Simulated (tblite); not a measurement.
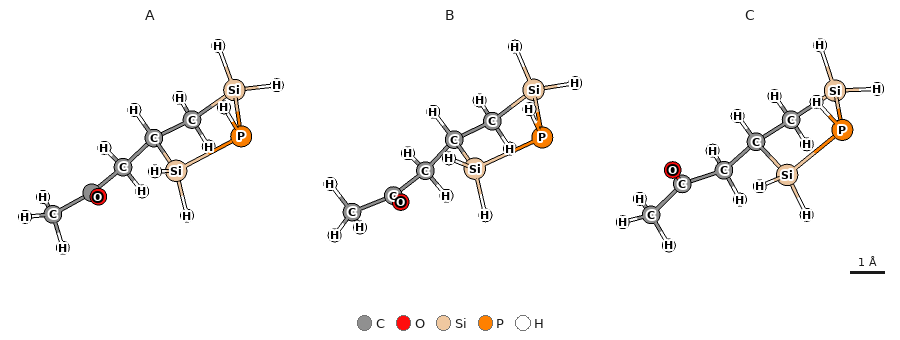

3 geometries from one relaxation of C₅H₁₃OPSi₂, in shuffled order. Style: ball-and-stick. Shown from a free direction.

The calculation used GFN2-xTB geometry optimisation, gas phase (tblite 0.8.0). 

> Put them in the order of the run, from the start to the converged end.

C, A, B. They are steps 0, 52, 192, at +0.287 eV, +0.075 eV relative to the last. After 192 geometry steps the energy has fallen by 0.287 eV. The atom that moves furthest after the best rigid fit is the O atom (1.29 Å). Largest moves by element: O 1.29 Å, H 0.94 Å, C 0.48 Å, Si 0.43 Å, P 0.27 Å. Near-neighbour distances that change, for instance: O–Si 3.472 → 2.487 Å, H–P 1.414 → 1.376 Å, C–Si 1.875 → 1.912 Å, P–Si 2.234 → 2.270 Å. Among the angles between lasting bonds that change: P–Si–H 107.9° → 115.3°, H–Si–H 111.6° → 116.8°, P–Si–H 108.1° → 103.1°. Among other motions, torsion angles change about C–C by about 35°, P–Si by about 25°, C–C by about 25°.

The GFN2-xTB geometry optimisation behind this (22 atoms in its input) took 7.5 s (wall time) on one thread of Intel Xeon at 2.5 GHz, with a peak memory of 0.18 GiB. The host was shared with other jobs.
